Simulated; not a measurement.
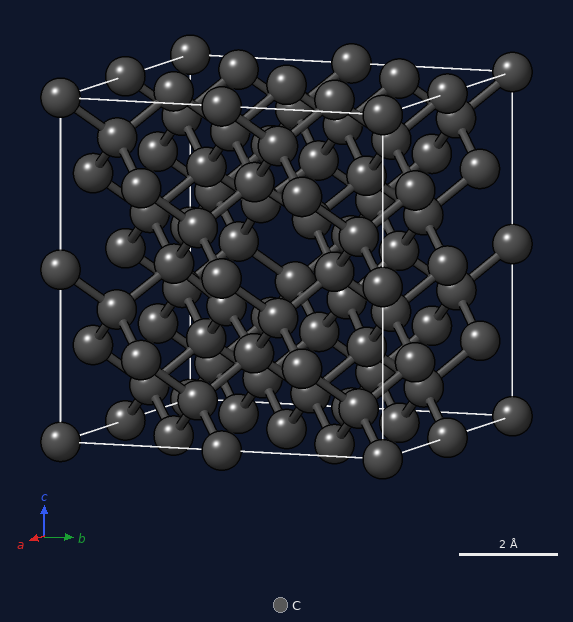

**Figure 1.** The structure as given in the input (ball-and-stick view of the cell of the calculation, seen slightly off an axis). An atom can appear more than once, as a periodic image. Near neighbours in the periodic cell (some may lie outside the picture): C has 4 C at 1.49 to 1.55 Å; C has 3 C at 1.49 to 1.50 Å.

C63 (charge −1): nudged elastic band (part 1 of 4)

System: C63 (defect cell, 63 atoms in the cell, total charge −1).
Method: DFT, PBEsol, PAW, plane waves.

**Output**
```
Pseudopotentials: kind: paw
Functional definition: PBEsol
  exchange = pbesol_x
  correlation = pbesol_c
parallel-image band execution: 3 concurrent image workers
NEB image 0
Crystal: 63 atoms, lattice volume = 359.062 Å³
Basis set: ecut = 420 eV, 7075 PW (Γ), exchange–correlation on 96×96×96 points (8 copies of the dense FFT grid, shifted against one another)
Bands: 190, of which v1, the nominal top of the filled ones, is band 127 counted from 1 (126 counted from 0)
Symmetry: 1 space group operations
k-points: 1
Non-local potential: C, projectors of the file, l = 0: 2, l = 1: 2, l = 2: 1
PAW form: soft (Blöchl's): semilocal exchange-correlation on the pseudo side does not see the compensation charge
PAW frozen core: C, regenerated for the run's functional, and the local potential with it (the file was generated under x = pbe(κ = 0.804, μ = 0.2195149727645171), c = pbe(β = 0.06672455060314922))
PAW one-centre angular grid: C, 110 points (default); XC on 64 Gauss nodes
Initial density: superposition of atomic densities (chi_scale 0.1, normalization cell)
Starting moments: Σ|m| = 1 μB on 4 of 63 sites
Initial wavefunctions: pseudopotential atomic-orbital guess
Functional: x = pbesol(κ = 0.804, μ = 0.12345679012345678), c = pbesol(β = 0.046)
SCF iter   1: F=—  HF=-15534.431479 eV  |F-HF|=—  |Δ(HF+E_count)|=         —  Δρ=6.98e-2 (↑6.90e-2 ↓6.98e-2)  dr2=5.00e1  dr2_m=9.42e-2  M=1.000 μB ∫|m|=1.058 μB  β_m=0.30  ethr=3.10e-3  ⟨swp⟩=6.0  Hψ=1514  notcnv=0  defer=67
preconditioner: auto → Kerker (q_TF=auto, 2.574 Å⁻¹)  [metal: Δε(μ)=0.000 eV  Ē_g=17.065 eV  σ=0.010 eV  W_gap=0.00  n_scr=92 (ndim 8)  ℏωp=31.2 eV  f_vac=0.000  D(μ)=50.00/eV (n_scr^D=750)]
spin=Collinear: Kerker preconditioning applied to the charge; magnetization (m = ρ↑ − ρ↓) channel mixes plain (no charge-response kernel on spin).
SCF iter   2: F=—  HF=-15528.384420 eV  |F-HF|=—  |Δ(HF+E_count)|=    6.05e0  Δρ=5.54e-2 (↑5.54e-2 ↓5.24e-2)  dr2=2.88e1  dr2_m=6.35e-1  M=3.000 μB ∫|m|=3.012 μB  β_m=1.00  ethr=3.10e-3  ⟨swp⟩=2.0  Hψ=456  notcnv=0  defer=112
preconditioner: auto → Resta (q_TF=auto, 2.574 Å⁻¹)  ε∞=4.4  [insulator: Δε(μ)=0.180 eV  Ē_g=17.019 eV  σ=0.010 eV  W_gap=1.00  n_scr=92 (ndim 8)  ℏωp=31.2 eV  f_vac=0.000  D(μ)=0.04/eV (n_scr^D=0)  ε∞_Penn≈4.4]
spin=Collinear: Resta preconditioning applied to the charge; magnetization (m = ρ↑ − ρ↓) channel mixes plain (no charge-response kernel on spin).
SCF iter   3: F=—  HF=-15519.690973 eV  |F-HF|=—  |Δ(HF+E_count)|=    8.69e0  Δρ=1.58e-2 (↑1.51e-2 ↓1.58e-2)  dr2=3.35e0  dr2_m=1.45e-2  M=2.889 μB ∫|m|=3.048 μB  β_m=1.00  ethr=3.10e-3  ⟨swp⟩=2.5  Hψ=538  notcnv=0  defer=112
SCF iter   4: F=—  HF=-15518.533072 eV  |F-HF|=—  |Δ(HF+E_count)|=    1.16e0  Δρ=8.07e-3 (↑8.07e-3 ↓7.89e-3)  dr2=9.69e-1  dr2_m=1.55e-3  M=2.895 μB ∫|m|=3.097 μB  β_m=1.00  ethr=1.32e-3  ⟨swp⟩=3.0  Hψ=706  notcnv=0  defer=112
SCF iter   5: F=—  HF=-15518.823486 eV  |F-HF|=—  |Δ(HF+E_count)|=   2.90e-1  Δρ=4.29e-3 (↑3.03e-3 ↓4.29e-3)  dr2=1.60e-1  dr2_m=8.68e-3  M=3.000 μB ∫|m|=3.215 μB  β_m=1.00  ethr=3.83e-4  ⟨swp⟩=3.0  Hψ=515  notcnv=0  defer=112
SCF iter   6: F=—  HF=-15518.851389 eV  |F-HF|=—  |Δ(HF+E_count)|=   2.79e-2  Δρ=2.52e-3 (↑2.29e-3 ↓2.52e-3)  dr2=1.08e-1  dr2_m=7.15e-4  M=3.000 μB ∫|m|=3.234 μB  β_m=1.00  ethr=6.32e-5  ⟨swp⟩=2.5  Hψ=373  notcnv=0  defer=112
SCF iter   7: F=—  HF=-15518.833934 eV  |F-HF|=—  |Δ(HF+E_count)|=   1.75e-2  Δρ=6.32e-4 (↑6.32e-4 ↓4.66e-4)  dr2=5.87e-3  dr2_m=2.87e-4  M=3.000 μB ∫|m|=3.242 μB  β_m=0.30  ethr=4.26e-5  ⟨swp⟩=3.0  Hψ=500  notcnv=0  defer=112
Mixer restart at iter 7: flushing history
spin-set hold released at iteration 7 (site moments contracting): the magnetisation degrees of freedom join the quasi-Newton model from the next iteration; the mixer history was flushed
SCF iter   8: F=—  HF=-15518.837244 eV  |F-HF|=—  |Δ(HF+E_count)|=   3.31e-3  Δρ=4.25e-4 (↑4.25e-4 ↓2.78e-4)  dr2=1.71e-3  dr2_m=1.91e-4  M=3.000 μB ∫|m|=3.244 μB  β_m=0.55  ethr=2.32e-6  ⟨swp⟩=2.0  Hψ=361  notcnv=0  defer=112
SCF iter   9: F=—  HF=-15518.838898 eV  |F-HF|=—  |Δ(HF+E_count)|=   1.65e-3  Δρ=1.18e-4 (↑1.18e-4 ↓9.74e-5)  dr2=2.72e-5  dr2_m=2.75e-5  M=3.000 μB ∫|m|=3.249 μB  β_m=0.73  ethr=6.76e-7  ⟨swp⟩=3.0  Hψ=476  notcnv=0  defer=112
SCF iter  10: F=—  HF=-15518.839904 eV  |F-HF|=—  |Δ(HF+E_count)|=   1.01e-3  Δρ=2.55e-5 (↑1.55e-5 ↓2.55e-5)  dr2=1.67e-6  dr2_m=1.02e-6  M=3.000 μB ∫|m|=3.252 μB  β_m=0.81  ethr=1.08e-8  ⟨swp⟩=3.0  Hψ=584  notcnv=0  defer=112
SCF iter  11: F=—  HF=-15518.839905 eV  |F-HF|=—  |Δ(HF+E_count)|=   1.53e-6  Δρ=6.92e-6 (↑6.92e-6 ↓6.29e-6)  dr2=2.06e-7  dr2_m=9.55e-8  M=3.000 μB ∫|m|=3.253 μB  β_m=0.87  ethr=6.61e-10  ⟨swp⟩=2.5  Hψ=520  notcnv=0  defer=112
iter 12 did not close the SCF: its close was put off for a magnetic moment that had not settled (scf_convergence_deferred on its scf_iter line)
SCF iter  12: F=-15518.839905 eV  HF=-15518.839905 eV  |F-HF|=3.03e-9  |Δ(HF+E_count)|=   1.23e-7  Δρ=1.48e-6 (↑1.42e-6 ↓1.48e-6)  dr2=1.30e-8  dr2_m=4.06e-9  M=3.000 μB ∫|m|=3.253 μB  β_m=0.90  ethr=3.95e-11  ⟨swp⟩=4.0  Hψ=946  notcnv=0
SCF iter  13: F=-15518.839905 eV  HF=-15518.839905 eV  |F-HF|=8.00e-11  |Δ(HF+E_count)|=   1.30e-8  Δρ=3.26e-7 (↑3.26e-7 ↓2.68e-7)  dr2=5.81e-10  dr2_m=1.27e-10  M=3.000 μB ∫|m|=3.253 μB  ethr=5.15e-12  ⟨swp⟩=1.0  Hψ=905  notcnv=0
SCF 1 converged in 13 iterations: F = -15518.839905 eV  dr2 = 5.81e-10
  greatest PAW one-centre occupation: 0.675 electrons in one spin orbital (limit 2), on the C atom at site 14 (counted from 0), in its partial waves of l = 0
NSCF: frozen V_eff on 1 k-points
NEB image 6
SCF iter   1: F=—  HF=-15531.978985 eV  |F-HF|=—  |Δ(HF+E_count)|=         —  Δρ=6.96e-2 (↑6.81e-2 ↓6.96e-2)  dr2=4.84e1  dr2_m=1.03e-1  M=0.419 μB ∫|m|=0.517 μB  β_m=0.30  ethr=3.10e-3  ⟨swp⟩=5.0  Hψ=1510  notcnv=0  defer=63
preconditioner: auto → Resta (q_TF=auto, 2.574 Å⁻¹)  ε∞=4.4  [insulator: Δε(μ)=0.063 eV  Ē_g=16.982 eV  σ=0.010 eV  W_gap=0.62  n_scr=92 (ndim 8)  ℏωp=31.2 eV  f_vac=0.000  D(μ)=71.05/eV (n_scr^D=1308)  ε∞_Penn≈4.4]
spin=Collinear: Resta preconditioning applied to the charge; magnetization (m = ρ↑ − ρ↓) channel mixes plain (no charge-response kernel on spin).
SCF iter   2: F=—  HF=-15525.345082 eV  |F-HF|=—  |Δ(HF+E_count)|=    6.63e0  Δρ=5.45e-2 (↑5.45e-2 ↓5.14e-2)  dr2=3.17e1  dr2_m=1.70e-1  M=0.997 μB ∫|m|=1.049 μB  β_m=0.30  ethr=3.10e-3  ⟨swp⟩=3.0  Hψ=710  notcnv=0  defer=106
preconditioner: auto → Kerker (q_TF=auto, 2.574 Å⁻¹)  [metal: Δε(μ)=0.008 eV  Ē_g=16.944 eV  σ=0.010 eV  W_gap=0.19  n_scr=92 (ndim 8)  ℏωp=31.2 eV  f_vac=0.000  D(μ)=48.31/eV (n_scr^D=738)]
spin=Collinear: Kerker preconditioning applied to the charge; magnetization (m = ρ↑ − ρ↓) channel mixes plain (no charge-response kernel on spin).
SCF iter   3: F=—  HF=-15522.003107 eV  |F-HF|=—  |Δ(HF+E_count)|=    3.34e0  Δρ=4.02e-2 (↑3.92e-2 ↓4.02e-2)  dr2=1.74e1  dr2_m=1.20e-1  M=1.000 μB ∫|m|=1.050 μB  β_m=0.30  ethr=3.10e-3  ⟨swp⟩=2.0  Hψ=301  notcnv=0  defer=106
SCF iter   4: F=—  HF=-15516.471184 eV  |F-HF|=—  |Δ(HF+E_count)|=    5.53e0  Δρ=1.67e-2 (↑1.67e-2 ↓1.45e-2)  dr2=3.25e0  dr2_m=1.36e-1  M=1.000 μB ∫|m|=1.062 μB  β_m=0.30  ethr=3.10e-3  ⟨swp⟩=2.0  Hψ=712  notcnv=0  defer=106
Mixer restart at iter 11: flushing history
spin-set hold released at iteration 11 (site moments contracting): the magnetisation degrees of freedom join the quasi-Newton model from the next iteration; the mixer history was flushed
NSCF: frozen V_eff on 1 k-points
NEB end point (image 0): max|allowed force component| = 1.099e-2 eV/Å (the criterion of neb.relax_end_points is 1.200e-2)
NEB end point (image 6): max|allowed force component| = 2.844e0 eV/Å (the criterion of neb.relax_end_points is 1.200e-2)
NEB image 0, for its relaxation
Initial density: handed on by an earlier stage of this run
Starting moments: Σ|m| = 1 μB on 4 of 63 sites; this step starts from the density that it was given
Initial wavefunctions: those handed on with the density
preconditioner: auto → Resta (q_TF=auto, 2.574 Å⁻¹)  ε∞=4.4  [insulator: Δε(μ)=0.716 eV  Ē_g=16.892 eV  σ=0.010 eV  W_gap=1.00  n_scr=92 (ndim 8)  ℏωp=31.2 eV  f_vac=0.000  D(μ)=0.00/eV (n_scr^D=0)  ε∞_Penn≈4.4]
spin=Collinear: Resta preconditioning applied to the charge; magnetization (m = ρ↑ − ρ↓) channel mixes plain (no charge-response kernel on spin).
NEB image 0
spin=Collinear: Resta preconditioning applied to the charge; magnetization (m = ρ↑ − ρ↓) channel mixes plain (no charge-response kernel on spin).
NSCF: frozen V_eff on 1 k-points
NEB end point (image 0): relaxed in 2 SCF iterations, 0.000000 eV lower, largest move of an atom 0.000 Å; moment 3.000 (absolute 3.254) to 3.000 (absolute 3.254) μB; not tested for a saddle point
NEB image 6, for its relaxation
preconditioner: auto → Resta (q_TF=auto, 2.574 Å⁻¹)  ε∞=4.4  [insulator: Δε(μ)=0.972 eV  Ē_g=16.832 eV  σ=0.010 eV  W_gap=1.00  n_scr=92 (ndim 8)  ℏωp=31.2 eV  f_vac=0.000  D(μ)=0.00/eV (n_scr^D=0)  ε∞_Penn≈4.4]
spin=Collinear: Resta preconditioning applied to the charge; magnetization (m = ρ↑ − ρ↓) channel mixes plain (no charge-response kernel on spin).
NEB image 6, for its relaxation
preconditioner: auto → Resta (q_TF=auto, 2.574 Å⁻¹)  ε∞=4.4  [insulator: Δε(μ)=0.892 eV  Ē_g=16.879 eV  σ=0.010 eV  W_gap=1.00  n_scr=92 (ndim 8)  ℏωp=31.2 eV  f_vac=0.000  D(μ)=0.00/eV (n_scr^D=0)  ε∞_Penn≈4.4]
spin=Collinear: Resta preconditioning applied to the charge; magnetization (m = ρ↑ − ρ↓) channel mixes plain (no charge-response kernel on spin).
NEB image 6, for its relaxation
preconditioner: auto → Resta (q_TF=auto, 2.574 Å⁻¹)  ε∞=4.4  [insulator: Δε(μ)=0.757 eV  Ē_g=16.894 eV  σ=0.010 eV  W_gap=1.00  n_scr=92 (ndim 8)  ℏωp=31.2 eV  f_vac=0.000  D(μ)=0.00/eV (n_scr^D=0)  ε∞_Penn≈4.4]
spin=Collinear: Resta preconditioning applied to the charge; magnetization (m = ρ↑ − ρ↓) channel mixes plain (no charge-response kernel on spin).
NEB image 6, for its relaxation
preconditioner: auto → Resta (q_TF=auto, 2.574 Å⁻¹)  ε∞=4.4  [insulator: Δε(μ)=0.749 eV  Ē_g=16.893 eV  σ=0.010 eV  W_gap=1.00  n_scr=92 (ndim 8)  ℏωp=31.2 eV  f_vac=0.000  D(μ)=0.00/eV (n_scr^D=0)  ε∞_Penn≈4.4]
spin=Collinear: Resta preconditioning applied to the charge; magnetization (m = ρ↑ − ρ↓) channel mixes plain (no charge-response kernel on spin).
NEB image 6, for its relaxation
preconditioner: auto → Resta (q_TF=auto, 2.574 Å⁻¹)  ε∞=4.4  [insulator: Δε(μ)=0.714 eV  Ē_g=16.893 eV  σ=0.010 eV  W_gap=1.00  n_scr=92 (ndim 8)  ℏωp=31.2 eV  f_vac=0.000  D(μ)=0.00/eV (n_scr^D=0)  ε∞_Penn≈4.4]
spin=Collinear: Resta preconditioning applied to the charge; magnetization (m = ρ↑ − ρ↓) channel mixes plain (no charge-response kernel on spin).
NEB image 6
preconditioner: auto → Resta (q_TF=auto, 2.574 Å⁻¹)  ε∞=4.4  [insulator: Δε(μ)=0.715 eV  Ē_g=16.892 eV  σ=0.010 eV  W_gap=1.00  n_scr=92 (ndim 8)  ℏωp=31.2 eV  f_vac=0.000  D(μ)=0.00/eV (n_scr^D=0)  ε∞_Penn≈4.4]
spin=Collinear: Resta preconditioning applied to the charge; magnetization (m = ρ↑ − ρ↓) channel mixes plain (no charge-response kernel on spin).
NSCF: frozen V_eff on 1 k-points
NEB end point (image 6): relaxed in 28 SCF iterations, 1.560601 eV lower, largest move of an atom 0.113 Å; moment 3.000 (absolute 3.132) to 3.000 (absolute 3.254) μB; not tested for a saddle point
NEB image 5
preconditioner: auto → Resta (q_TF=auto, 2.574 Å⁻¹)  ε∞=4.4  [insulator: Δε(μ)=0.808 eV  Ē_g=16.839 eV  σ=0.010 eV  W_gap=1.00  n_scr=92 (ndim 8)  ℏωp=31.2 eV  f_vac=0.000  D(μ)=0.00/eV (n_scr^D=0)  ε∞_Penn≈4.4]
spin=Collinear: Resta preconditioning applied to the charge; magnetization (m = ρ↑ − ρ↓) channel mixes plain (no charge-response kernel on spin).
NEB image 1
preconditioner: auto → Resta (q_TF=auto, 2.574 Å⁻¹)  ε∞=4.4  [insulator: Δε(μ)=0.813 eV  Ē_g=16.839 eV  σ=0.010 eV  W_gap=1.00  n_scr=92 (ndim 8)  ℏωp=31.2 eV  f_vac=0.000  D(μ)=0.00/eV (n_scr^D=0)  ε∞_Penn≈4.4]
spin=Collinear: Resta preconditioning applied to the charge; magnetization (m = ρ↑ − ρ↓) channel mixes plain (no charge-response kernel on spin).
NEB image 4
preconditioner: auto → Resta (q_TF=auto, 2.574 Å⁻¹)  ε∞=4.5  [insulator: Δε(μ)=0.686 eV  Ē_g=16.773 eV  σ=0.010 eV  W_gap=1.00  n_scr=92 (ndim 8)  ℏωp=31.2 eV  f_vac=0.000  D(μ)=0.00/eV (n_scr^D=0)  ε∞_Penn≈4.5]
spin=Collinear: Resta preconditioning applied to the charge; magnetization (m = ρ↑ − ρ↓) channel mixes plain (no charge-response kernel on spin).
NEB image 2
preconditioner: auto → Resta (q_TF=auto, 2.574 Å⁻¹)  ε∞=4.5  [insulator: Δε(μ)=0.688 eV  Ē_g=16.773 eV  σ=0.010 eV  W_gap=1.00  n_scr=92 (ndim 8)  ℏωp=31.2 eV  f_vac=0.000  D(μ)=0.00/eV (n_scr^D=0)  ε∞_Penn≈4.5]
spin=Collinear: Resta preconditioning applied to the charge; magnetization (m = ρ↑ − ρ↓) channel mixes plain (no charge-response kernel on spin).
NEB image 3
preconditioner: auto → Kerker (q_TF=auto, 2.574 Å⁻¹)  [metal: Δε(μ)=0.000 eV  Ē_g=16.731 eV  σ=0.010 eV  W_gap=0.01  n_scr=92 (ndim 8)  ℏωp=31.2 eV  f_vac=0.000  D(μ)=50.10/eV (n_scr^D=750)]
spin=Collinear: Kerker preconditioning applied to the charge; magnetization (m = ρ↑ − ρ↓) channel mixes plain (no charge-response kernel on spin).
The SCF converged. Along the directions that its mixing steps explored, a Ritz value of the dielectric operator 1 − χ₀K read negative at each of the last 4 readings (its real part and the size of its imaginary part sum to between -1.2 and -0.63).
NEB iter   1: max|band force component| = 1.968e0 eV/Å  barrier→ = 4.1573 eV  barrier← = 4.1573 eV  Δτ_max = 0.0922 Å  (86 SCF iters)
  M     (μB):  +3.0000  +3.0000  +3.0000  +1.0000  +3.0000  +3.0000  +3.0000
  M_abs (μB):   3.2536   3.1788   3.1177   1.1771   3.1178   3.1790   3.2535
NEB image 1
preconditioner: auto → Resta (q_TF=auto, 2.574 Å⁻¹)  ε∞=4.4  [insulator: Δε(μ)=1.256 eV  Ē_g=16.856 eV  σ=0.010 eV  W_gap=1.00  n_scr=92 (ndim 8)  ℏωp=31.2 eV  f_vac=0.000  D(μ)=0.00/eV (n_scr^D=0)  ε∞_Penn≈4.4]
spin=Collinear: Resta preconditioning applied to the charge; magnetization (m = ρ↑ − ρ↓) channel mixes plain (no charge-response kernel on spin).
NEB image 2
preconditioner: auto → Resta (q_TF=auto, 2.574 Å⁻¹)  ε∞=4.4  [insulator: Δε(μ)=0.251 eV  Ē_g=16.784 eV  σ=0.010 eV  W_gap=1.00  n_scr=92 (ndim 8)  ℏωp=31.2 eV  f_vac=0.000  D(μ)=0.00/eV (n_scr^D=0)  ε∞_Penn≈4.4]
spin=Collinear: Resta preconditioning applied to the charge; magnetization (m = ρ↑ − ρ↓) channel mixes plain (no charge-response kernel on spin).
NEB image 3
preconditioner: auto → Kerker (q_TF=auto, 2.574 Å⁻¹)  [metal: Δε(μ)=0.000 eV  Ē_g=16.736 eV  σ=0.010 eV  W_gap=0.00  n_scr=92 (ndim 8)  ℏωp=31.2 eV  f_vac=0.000  D(μ)=50.00/eV (n_scr^D=750)]
spin=Collinear: Kerker preconditioning applied to the charge; magnetization (m = ρ↑ − ρ↓) channel mixes plain (no charge-response kernel on spin).
the starting moments were not kept: 1 of 4 ended reversed and 3 kept their direction, counting a site from 0.1 of the cell's largest site moment. The largest reversed, site 14 (counted from 0, in the order of the report's site_moments_mub), started with +0.25 μB and closes at -3.9e-2 μB in its sphere.
NEB image 4
preconditioner: auto → Resta (q_TF=auto, 2.574 Å⁻¹)  ε∞=4.4  [insulator: Δε(μ)=0.257 eV  Ē_g=16.785 eV  σ=0.010 eV  W_gap=1.00  n_scr=92 (ndim 8)  ℏωp=31.2 eV  f_vac=0.000  D(μ)=0.00/eV (n_scr^D=0)  ε∞_Penn≈4.4]
spin=Collinear: Resta preconditioning applied to the charge; magnetization (m = ρ↑ − ρ↓) channel mixes plain (no charge-response kernel on spin).
NEB image 5
preconditioner: auto → Resta (q_TF=auto, 2.574 Å⁻¹)  ε∞=4.4  [insulator: Δε(μ)=1.258 eV  Ē_g=16.856 eV  σ=0.010 eV  W_gap=1.00  n_scr=92 (ndim 8)  ℏωp=31.2 eV  f_vac=0.000  D(μ)=0.00/eV (n_scr^D=0)  ε∞_Penn≈4.4]
spin=Collinear: Resta preconditioning applied to the charge; magnetization (m = ρ↑ − ρ↓) channel mixes plain (no charge-response kernel on spin).
```

Cost: the PBEsol path search behind this (63 atoms in its input) took 89 s of wall time on one NVIDIA H100 GPU, with 4 threads of AMD EPYC 7R13. The command was `dft run in.yaml --threads 4 --pin off --max-ram 61750MiB --runs-dir r --events-out ev --progress --plain --backend cuda --devices 0, --max-vram 37GiB`. The host was shared with other jobs. The program was a development build.
